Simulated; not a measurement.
# MgO (001) on Fe(100): work function and capacitance, part 2 of 6

How does MgO (001) on Fe(100) act as a gate dielectric or work-function layer?

Plane-wave DFT, PBEsol, built-in PAW.

So far: Starting point; The bare metal.

### 2. The bare metal (continued)

Running mean over 1.394 and then 2.105 Å of the planar mean; the ramp of the sawtooth is left out. Table of electron's electrostatic potential energy less the Fermi level by z:

```tsv
z (Å)	electron's electrostatic potential energy less the Fermi level (eV)
3	3.89
4	3.89
5	3.88
6	3.80
7	2.92
8	-1.39
9	-6.81
10	-9.19
11	-9.51
12	-9.49
13	-9.92
14	-8.73
15	-3.08
16	2.33
17	3.88
18	4.02
19	4.03
20	4.03
```

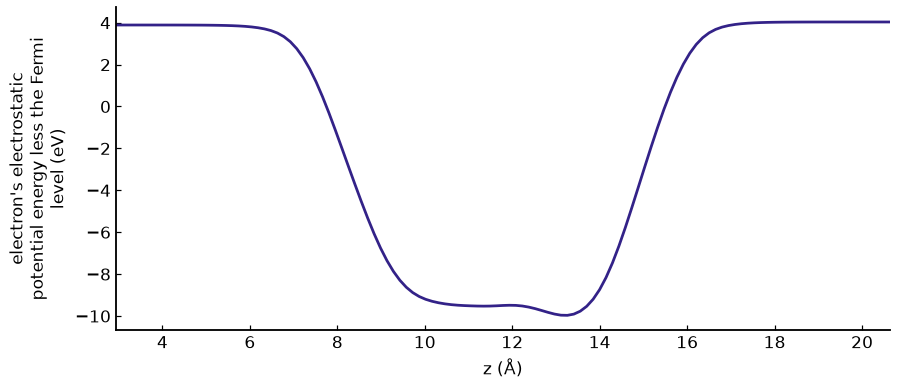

Electron's electrostatic potential energy less the Fermi level, plotted against z.

Site moment by atom:

```tsv
atom	site moment (μB)
Fe1	3.02
Fe2	2.44
Fe3	2.53
Fe4	2.35
Fe5	2.90
```

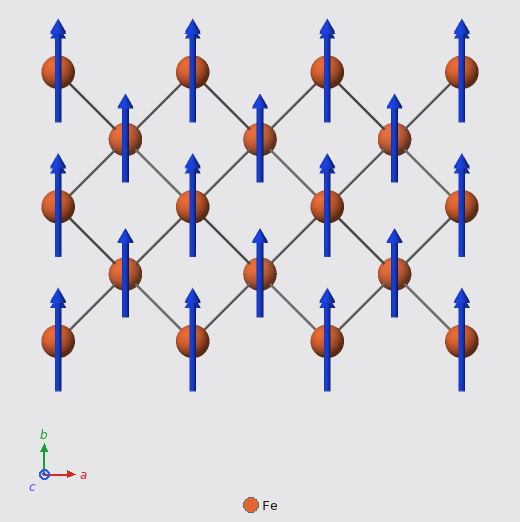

Site moment as arrows, the longest 3.02 μB. Up and down stand for the sign. Arrows give size and sign along the axis of quantisation, drawn up and down the page. 3×2×1 cells are drawn. Some periodic images of atoms are drawn too.

The relaxation took 4 steps and lowered the energy by 0.16 eV; the largest force on the free atoms ends at 0.0036 eV/Å.

The work function of the upper face is 4.03 eV.

### 3. Film on the metal, relaxed, 7 atoms, units 1

System of this step: 1 unit of MgO (001) on Fe(100). The cell holds 7 atoms: 5 Fe, 1 Mg and 1 O. Cell: a = 2.977 Å, b = 2.977 Å, c = 25.653 Å, α = 90.0°, β = 90.0°, γ = 90.0°. Regions: metal, 5 atoms (5 Fe); film, 2 atoms (1 Mg and 1 O). Vacuum lies along c.

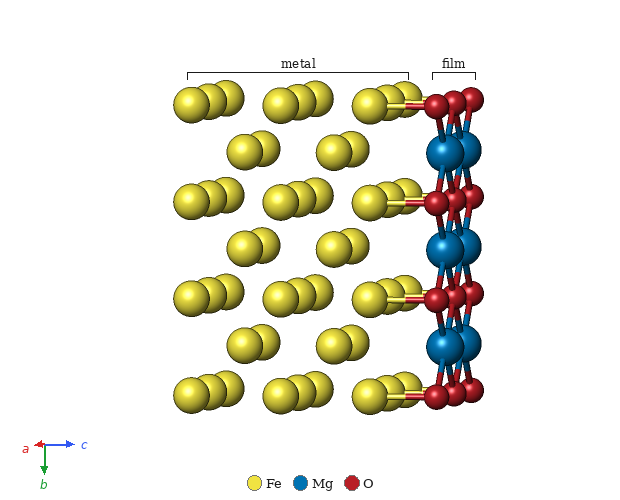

The cell of this step (iron yellow, magnesium blue, oxygen red). 2×3×1 cells are drawn. Some periodic images of atoms are drawn too.

The structure is relaxed first, because levels and dipoles at a surface follow the positions of the outer atoms.

Input file input.yaml:

```yaml
crystal:
  lattice:
    - [2.97691955, 0.0, 0.0]
    - [0.0, 2.97691955, 0.0]
    - [0.0, 0.0, 25.6534719083]
  atoms:
    - { symbol: Fe, position: [0.0, 0.0, 0.3508297057], spin: 2.5 }
    - { symbol: Fe, position: [0.5, 0.5, 0.4051544373], spin: 2.5 }
    - { symbol: Fe, position: [0.0, 0.0, 0.459479169], spin: 2.5 }
    - { symbol: Fe, position: [0.5, 0.5, 0.5138039006], spin: 2.5 }
    - { symbol: Fe, position: [0.0, 0.0, 0.5681286323], spin: 2.5 }
    - { symbol: Mg, position: [0.5, 0.5, 0.6491702943] }
    - { symbol: O, position: [0.0, 0.0, 0.6491702943] }
magnetization:
  spin_polarized: true
kpoints:
  mp_grid: { grid: [12, 12, 1] }
hamiltonian:
  xc: pbesol
scf:
  occupations: { method: fermi_dirac, width: 0.1 }
  convergence: { dr2_threshold: 1.0e-09 }
efield:
  axis: 3
  dipole_correction: true
  ramp_position: 0.97
  ramp_width: 0.06
relax:
  f_tol: 0.01
  max_steps: 90
  constraints: [{ sites: [0, 1] }]
output:
  write_potential: true
  write_density: true
  volumetric_format: npy
```

Run with:

```sh
$ dft run input.yaml --threads 4 --pin off --max-ram 8192MiB --backend cpu --events-out ev --progress --plain --runs-dir out
```

Numbers of over 12 decimals in the logs are rounded to 6 here.

What it wrote:

```text
[...]
Crystal: 7 atoms, lattice volume = 227.342 Å³
Basis set: ecut = 420 eV, 4305 PW (Γ), exchange–correlation on 40×40×360 points (8 copies of the dense FFT grid, shifted against one another)
Bands: 66, of which v1, the nominal top of the filled ones, is band 48 counted from 1 (47 counted from 0)
Symmetry: 8 space group operations
k-points: 28 of 144
[...]
Starting moments: Σ|m| = 12.5 μB on 5 of 7 sites
[...]
SCF iter   1: F=—  HF=-24717.739871 eV  |F-HF|=—  |Δ(HF+E_count)|=         —  Δρ=4.74e-2 (↑2.72e-2 ↓4.74e-2)  dr2=1.75e1  dr2_m=9.57e-1  M=12.591 μB ∫|m|=12.750 μB  β_m=1.00  ethr=3.10e-3  p=-0.000 e·Å  D=-4.74e-7 V/Å  ΔV_dip=0.00 eV  dr2_dipole=2.23e-1  V_vac-E_F(+/−)=7.45/7.45 eV  ⟨swp⟩=10.6  Hψ=18536  notcnv=0  defer=66
[...]
SCF iter  17: F=-24716.326680 eV  HF=-24716.326680 eV  |F-HF|=3.89e-10  |Δ(HF+E_count)|=  2.40e-10  Δρ=2.57e-7 (↑1.26e-7 ↓2.57e-7)  dr2=3.50e-10  dr2_m=1.46e-11  M=13.577 μB ∫|m|=14.166 μB  ethr=1.00e-12  p=0.084 e·Å  D=6.70e-2 V/Å  ΔV_dip=-1.72 eV  dr2_dipole=9.76e-12  V_vac-E_F(+/−)=2.19/3.91 eV  ⟨swp⟩=5.7  Hψ=17699  notcnv=0
SCF 1 converged in 17 iterations: F = -24716.326680 eV  dr2 = 3.50e-10
[...]
relax step   1: F+E_penalty+E_count = -24716.32667982 eV  Δ(F+E_penalty+E_count) = +0.000e0 eV  max|allowed force component| = 8.944e-1 eV/Å  Δτ_max = 0.0000 Å  (17 SCF iters, accepted)
[...]
SCF iter  13: F=-24716.468596 eV  HF=-24716.468596 eV  |F-HF|=8.33e-10  |Δ(HF+E_count)|=  1.46e-10  Δρ=2.31e-7 (↑1.88e-7 ↓2.31e-7)  dr2=5.90e-10  dr2_m=2.04e-11  M=13.445 μB ∫|m|=14.018 μB  ethr=1.00e-12  p=0.081 e·Å  D=6.41e-2 V/Å  ΔV_dip=-1.65 eV  dr2_dipole=9.47e-11  V_vac-E_F(+/−)=2.27/3.92 eV  ⟨swp⟩=5.5  Hψ=18925  notcnv=0
SCF 2 converged in 13 iterations: F = -24716.468596 eV  dr2 = 5.90e-10
relax step   2: F+E_penalty+E_count = -24716.46859644 eV  Δ(F+E_penalty+E_count) = -1.419e-1 eV  max|allowed force component| = 5.110e-1 eV/Å  Δτ_max = 0.1949 Å  (13 SCF iters, accepted)
SCF iter   1: F=—  HF=-24716.502354 eV  |F-HF|=—  |Δ(HF+E_count)|=         —  Δρ=7.22e-3 (↑5.81e-3 ↓7.22e-3)  dr2=1.13e-1  dr2_m=6.61e-2  M=13.276 μB ∫|m|=13.835 μB  β_m=1.00  ethr=1.22e-3  p=0.081 e·Å  D=6.41e-2 V/Å  ΔV_dip=-1.65 eV  dr2_dipole=7.99e-3  V_vac-E_F(+/−)=2.31/3.95 eV  ⟨swp⟩=6.3  Hψ=11888  notcnv=0  defer=149
[...]
SCF iter  13: F=-24716.537091 eV  HF=-24716.537091 eV  |F-HF|=2.36e-10  |Δ(HF+E_count)|=  1.24e-10  Δρ=2.07e-7 (↑1.21e-7 ↓2.07e-7)  dr2=2.29e-10  dr2_m=1.08e-11  M=13.243 μB ∫|m|=13.802 μB  ethr=1.00e-12  p=0.062 e·Å  D=4.92e-2 V/Å  ΔV_dip=-1.26 eV  dr2_dipole=6.34e-12  V_vac-E_F(+/−)=2.64/3.91 eV  ⟨swp⟩=5.7  Hψ=18985  notcnv=0
SCF 3 converged in 13 iterations: F = -24716.537091 eV  dr2 = 2.29e-10
relax step   3: F+E_penalty+E_count = -24716.53709099 eV  Δ(F+E_penalty+E_count) = -6.849e-2 eV  max|allowed force component| = 2.324e-1 eV/Å  Δτ_max = 0.1987 Å  (13 SCF iters, accepted)
[...]
relax step   4: F+E_penalty+E_count = -24716.54553221 eV  Δ(F+E_penalty+E_count) = -8.441e-3 eV  max|allowed force component| = 1.868e-1 eV/Å  Δτ_max = 0.1543 Å  (14 SCF iters, accepted)
[...]
relax step   5: F+E_penalty+E_count = -24716.54951846 eV  Δ(F+E_penalty+E_count) = -3.986e-3 eV  max|allowed force component| = 1.135e-1 eV/Å  Δτ_max = 0.0488 Å  (13 SCF iters, accepted)
[...]
relax step   6: F+E_penalty+E_count = -24716.55062619 eV  Δ(F+E_penalty+E_count) = -1.108e-3 eV  max|allowed force component| = 1.223e-2 eV/Å  Δτ_max = 0.0160 Å  (11 SCF iters, accepted)
SCF iter   1: F=—  HF=-24716.550792 eV  |F-HF|=—  |Δ(HF+E_count)|=         —  Δρ=1.08e-4 (↑1.08e-4 ↓8.44e-5)  dr2=9.58e-5  dr2_m=1.06e-5  M=13.046 μB ∫|m|=13.596 μB  β_m=1.00  ethr=4.42e-7  p=0.067 e·Å  D=5.35e-2 V/Å  ΔV_dip=-1.37 eV  dr2_dipole=2.39e-5  V_vac-E_F(+/−)=2.50/3.87 eV  ⟨swp⟩=2.8  Hψ=7189  notcnv=0  defer=201
[...]
SCF iter  11: F=-24716.550638 eV  HF=-24716.550638 eV  |F-HF|=5.86e-10  |Δ(HF+E_count)|=  1.46e-11  Δρ=2.73e-7 (↑1.45e-7 ↓2.73e-7)  dr2=5.51e-10  dr2_m=6.06e-11  M=13.046 μB ∫|m|=13.596 μB  ethr=1.00e-12  p=0.067 e·Å  D=5.33e-2 V/Å  ΔV_dip=-1.37 eV  dr2_dipole=1.24e-10  V_vac-E_F(+/−)=2.51/3.87 eV  ⟨swp⟩=6.0  Hψ=17916  notcnv=0
SCF 7 converged in 11 iterations: F = -24716.550638 eV  dr2 = 5.51e-10
relax step   7: F+E_penalty+E_count = -24716.55063840 eV  Δ(F+E_penalty+E_count) = -1.221e-5 eV  max|allowed force component| = 2.391e-3 eV/Å  Δτ_max = 0.0030 Å  (11 SCF iters, accepted)
NSCF: frozen V_eff on 28 k-points
[...]
SCF converged after 11 iterations
Magnetization: 13.0458 μB (54.5229 up, 41.4771 down)
Absolute magnetization: 13.5963 μB (∫|ρ↑−ρ↓|, with the PAW one-centre terms)
[...]
Per-site moments (μB) at R_I (Å): [(3.004962, 1.041364), (2.435269, 1.019717), (2.459456, 1.019717), (2.436969, 0.997930), (2.496216, 0.842802), (-0.00576085, 0.870472), (0.038433, 0.842802)]
Free energy (F): -24716.550638 eV
[...]
Internal energy: -24716.354535 eV  (E = F + TS)
E sigma→0 (E₀):  -24716.452587 eV
Entropy (-TS):   -0.196104 eV (-28.015 meV/atom)
Fermi energy:    3.520657 eV
Dipole field:    D = 0.053251 V/Å  (p = 0.066903 e·Å, saw-weighted, corrected)
Work function:   Φ+ = 2.5083 eV   Φ− = 3.8744 eV
[...]
--- Forces (eV/Å), atoms counted from 1 ---
  atom   1  Fe    -0.00000000     0.00000000     1.01692568
  atom   2  Fe    -0.00000000     0.00000000    -1.01772906
  atom   3  Fe    -0.00000000     0.00000000     0.00067433
  atom   4  Fe    -0.00000000     0.00000000     0.00127917
  atom   5  Fe    -0.00000000     0.00000000     0.00042049
  atom   6  Mg    -0.00000000     0.00000000     0.00083505
  atom   7  O     -0.00000000     0.00000000    -0.00239117
  max |Σ_I F_I| component: 1.45e-5 eV/Å
--- Band table (eV; the first three rows and the last of 56) ---
  k-point 0 ↑: bands = [... 44 lower, 1.5527, 1.6035, 1.8703, 1.8801, 1.8801, 2.2988, 2.3452, 2.8284, ... 14 higher]
  k-point 1 ↑: bands = [... 44 lower, 1.6059, 1.6152, 1.7251, 1.8968, 2.1800, 2.2768, 2.3554, 2.6386, ... 14 higher]
  k-point 2 ↑: bands = [... 44 lower, 1.7077, 1.7272, 1.8765, 2.0067, 2.2246, 2.3898, 2.3905, 2.5853, ... 14 higher]
  k-point 27 ↓: bands = [... 44 lower, 4.6732, 4.6875, 5.0507, 5.0952, 5.1787, 5.1787, 5.2288, 5.2565, ... 14 higher]
--- Relaxed structure (7 steps of the walk, 7 accepted, 0 SCFs on fresh bases) ---
  F+E_penalty+E_count = -24716.55063840 eV   max|allowed force component| = 2.391e-3 eV/Å
  atoms:
    - { symbol: Fe, position: [0.0, 0.0, 0.350830] }
    - { symbol: Fe, position: [0.5, 0.5, 0.4051544373] }
    - { symbol: Fe, position: [0, 0.0, 0.455679] }
    - { symbol: Fe, position: [0.5, 0.5, 0.509039] }
    - { symbol: Fe, position: [0, 0.0, 0.555517] }
    - { symbol: Mg, position: [0.5, 0.5, 0.629370] }
    - { symbol: O, position: [0, 0.0, 0.635161] }
```

The job ended after 3.4 min (4 threads of Arm Neoverse V1, shared host; peak memory 0.98 GiB; 13 min of CPU time).

The steps of the relaxation:

```tsv
step	energy less that of the first step (eV)	largest force component (eV/Å)
1	0.0000	0.8944
2	-0.1419	0.5110
3	-0.2104	0.2324
4	-0.2189	0.1868
5	-0.2228	0.1135
6	-0.2239	0.0122
7	-0.2240	0.0024
```

Forces are held to the 8 operations that the run works with; a distortion that breaks them can't arise in this run.

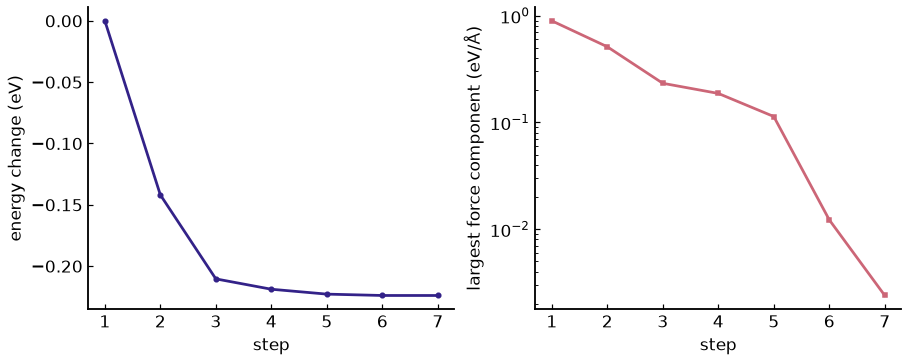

Energy and largest force along the relaxation.

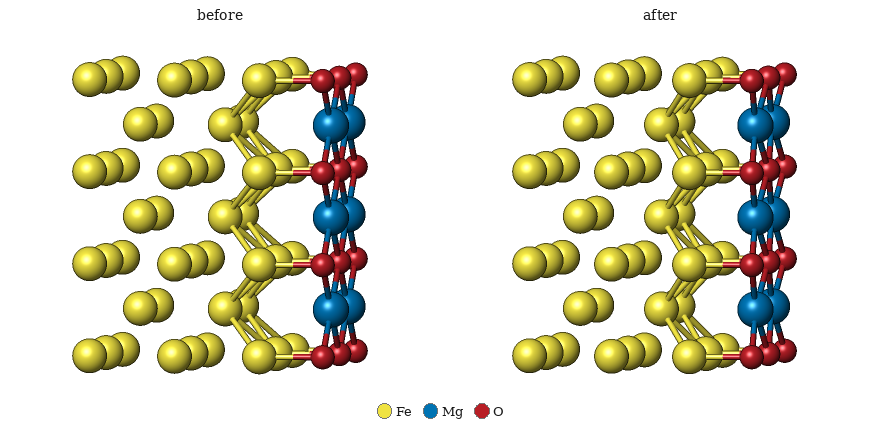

Before and after, at one scale.

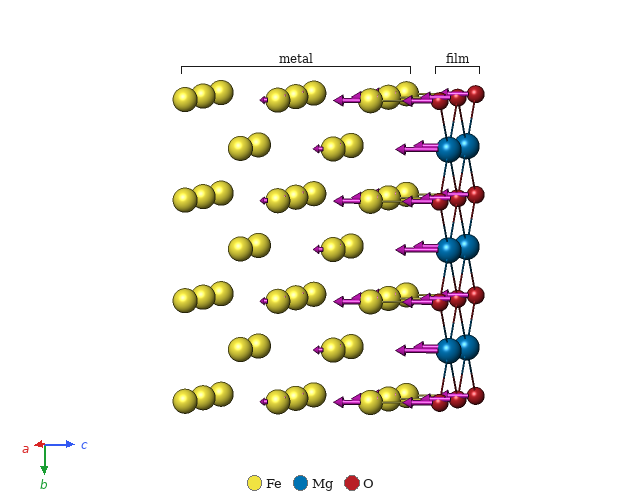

Displacements in the relaxation, exaggerated; the longest in the cell stands for 0.51 Å. 2×3×1 cells are drawn. Some periodic images of atoms are drawn too.

The atoms that moved most (Å):

```tsv
atom	dx	dy	dz	length
Mg6	0.000	0.000	-0.508	0.508
O7	0.000	0.000	-0.359	0.359
Fe5	0.000	0.000	-0.324	0.324
Fe4	0.000	0.000	-0.122	0.122
Fe3	0.000	0.000	-0.097	0.097
```

Numbers from this step:

```
energy at zero smearing        : -24716.4526 eV
total moment                   : 13.05 μB
site moments                   : 3.005, 2.435, 2.459, 2.437, 2.496, -0.005761, 0.03843 μB
work function, upper face      : 2.508 eV
work function, lower face      : 3.874 eV
dipole along the normal        : 0.06690 e·Å
step between the vacuum levels : -1.366 eV
```

Running mean over 1.394 and then 2.105 Å of the planar mean; the ramp of the sawtooth is left out. The electron's electrostatic potential energy less the Fermi level by z:

```tsv
z (Å)	electron's electrostatic potential energy less the Fermi level (eV)
3	3.87
4	3.87
5	3.87
6	3.79
7	2.91
8	-1.41
9	-6.82
10	-9.20
11	-9.53
12	-9.50
13	-9.96
14	-9.22
15	-8.01
16	-8.36
17	-4.64
18	1.14
19	2.42
20	2.50
21	2.51
22	2.51
```

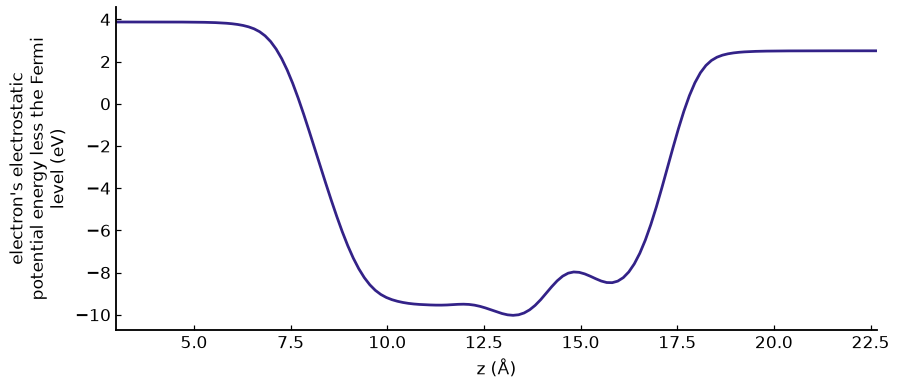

Electron's electrostatic potential energy less the Fermi level against z.

Site moment by atom:

```tsv
atom	site moment (μB)
Fe1	3.00
Fe2	2.44
Fe3	2.46
Fe4	2.44
Fe5	2.50
Mg6	-0.01
O7	0.04
```

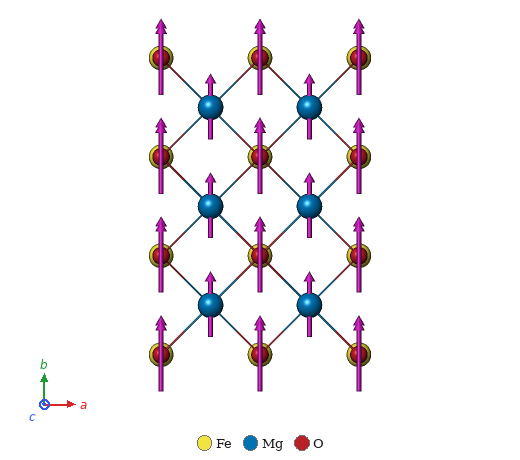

Site moment as arrows, the longest 3.00 μB. Up and down stand for the sign. Arrows give size and sign along the axis of quantisation, drawn up and down the page. 2×3×1 cells are drawn. Some periodic images of atoms are drawn too.

The relaxation took 7 steps and lowered the energy by 0.22 eV; the largest force on the free atoms ends at 0.0024 eV/Å.

The work function is now 2.51 eV, -1.52 eV from the bare metal.

### 4. Atoms held, 7 atoms, units 1, field 0.1 V/Å

A sawtooth potential applies the field, turning back in the middle of the vacuum. With the dipole correction the typed value is the field outside the slab. The induced dipole is small, so the SCF threshold is tight.

Input file input.yaml:

```yaml
crystal:
  lattice:
    - [2.97691955, 0.0, 0.0]
    - [0.0, 2.97691955, 0.0]
    - [0.0, 0.0, 25.6534719083]
  atoms:
    - { symbol: Fe, position: [0.0, 0.0, 0.3508297057], spin: 2.5 }
    - { symbol: Fe, position: [0.5, 0.5, 0.4051544373], spin: 2.5 }
    - { symbol: Fe, position: [0.0, 0.0, 0.4556791871], spin: 2.5 }
    - { symbol: Fe, position: [0.5, 0.5, 0.5090386359], spin: 2.5 }
    - { symbol: Fe, position: [0.0, 0.0, 0.555516505], spin: 2.5 }
    - { symbol: Mg, position: [0.5, 0.5, 0.629369825] }
    - { symbol: O, position: [0.0, 0.0, 0.6351609014] }
magnetization:
  spin_polarized: true
kpoints:
  mp_grid: { grid: [12, 12, 1] }
hamiltonian:
  xc: pbesol
scf:
  occupations: { method: fermi_dirac, width: 0.1 }
  convergence: { dr2_threshold: 1.0e-10 }
efield:
  axis: 3
  dipole_correction: true
  ramp_position: 0.9455
  ramp_width: 0.0927
  amplitude: 0.1
output:
  write_potential: true
  write_density: true
  volumetric_format: npy
```

What it wrote:

```text
[...]
Crystal: 7 atoms, lattice volume = 227.342 Å³
Basis set: ecut = 420 eV, 4305 PW (Γ)
Bands: 66, of which v1, the nominal top of the filled ones, is band 48 counted from 1 (47 counted from 0)
Symmetry: 8 space group operations
k-points: 28 of 144
[...]
Starting moments: Σ|m| = 12.5 μB on 5 of 7 sites
[...]
SCF iter   1: F=—  HF=-24718.443498 eV  |F-HF|=—  |Δ(HF+E_count)|=         —  Δρ=5.54e-2 (↑3.69e-2 ↓5.54e-2)  dr2=2.01e1  dr2_m=2.19e0  M=12.539 μB ∫|m|=12.697 μB  β_m=1.00  ethr=3.10e-3  p=0.049 e·Å  D=3.93e-2 V/Å  ΔV_dip=-1.01 eV  dr2_dipole=1.41e0  V_vac-E_F(+/−)=8.12/6.86 eV  ⟨swp⟩=11.1  Hψ=19518  notcnv=0  defer=85
[...]
SCF iter  17: F=-24716.559859 eV  HF=-24716.559859 eV  |F-HF|=1.46e-10  |Δ(HF+E_count)|=  1.02e-10  Δρ=8.20e-8 (↑8.20e-8 ↓4.06e-8)  dr2=1.66e-11  dr2_m=4.87e-12  M=13.043 μB ∫|m|=13.593 μB  ethr=1.00e-12  p=0.117 e·Å  D=9.34e-2 V/Å  ΔV_dip=-2.40 eV  dr2_dipole=3.92e-13  V_vac-E_F(+/−)=3.11/3.25 eV  ⟨swp⟩=13.9  Hψ=16514  notcnv=0
SCF 1 converged in 17 iterations: F = -24716.559859 eV  dr2 = 1.66e-11
[...]
SCF converged after 17 iterations
Magnetization: 13.0427 μB (54.5214 up, 41.4786 down)
Absolute magnetization: 13.5935 μB (∫|ρ↑−ρ↓|, with the PAW one-centre terms)
[...]
Per-site moments (μB) at R_I (Å): [(3.003462, 1.041364), (2.435732, 1.019717), (2.459053, 1.019717), (2.437425, 0.997930), (2.495795, 0.842802), (-0.00586187, 0.870472), (0.038670, 0.842802)]
Free energy (F): -24716.559859 eV
[...]
Internal energy: -24716.363361 eV  (E = F + TS)
E sigma→0 (E₀):  -24716.461610 eV
Entropy (-TS):   -0.196498 eV (-28.071 meV/atom)
Fermi energy:    3.493740 eV
Dipole field:    D = 0.093416 V/Å  (p = 0.117365 e·Å, saw-weighted, corrected)
Work function:   not extracted (applied field tilts the vacuum); planar V_es + V_field profile in the machine report
[...]
--- Band table (eV; the first three rows and the last of 56) ---
  k-point 0 ↑: bands = [... 44 lower, 1.5192, 1.5767, 1.8438, 1.8539, 1.8539, 2.2720, 2.3182, 2.8014, ... 14 higher]
  k-point 1 ↑: bands = [... 44 lower, 1.5744, 1.5892, 1.6976, 1.8704, 2.1534, 2.2495, 2.3285, 2.6120, ... 14 higher]
  k-point 2 ↑: bands = [... 44 lower, 1.6811, 1.6976, 1.8501, 1.9796, 2.1963, 2.3631, 2.3637, 2.5587, ... 14 higher]
  k-point 27 ↓: bands = [... 44 lower, 4.6467, 4.6597, 5.0234, 5.0685, 5.1510, 5.1510, 5.2017, 5.2301, ... 14 higher]
```

Elapsed: 47 s, on 4 threads; peak memory 1.2 GiB.

The column dr2 measures how far the density is from self-consistency, as an energy; F and HF (Harris–Foulkes) agree once it is small.

Numbers from this step:

```
energy at zero smearing : -24716.4616 eV
total moment            : 13.04 μB
site moments            : 3.003, 2.436, 2.459, 2.437, 2.496, -0.005862, 0.03867 μB
dipole along the normal : 0.1174 e·Å
```

The dipole is 0.117 e·Å.

[end of part 2 of 6]

[Logs are printed without paths, hosts, clocks, repeated set-up lines and the standing remarks that a program may print on its own settings, such as how far it seeks lower states.]

[Hosts, paths, dates, database ids (printed as entryN), source tags and the programs' standing remarks are cut or masked in the printed files.]

[Maps of the electrostatic potential energy from the program leave out the sawtooth potential of an applied field or a dipole correction, so their vacuum need not be flat; planar profiles and work functions include it.]
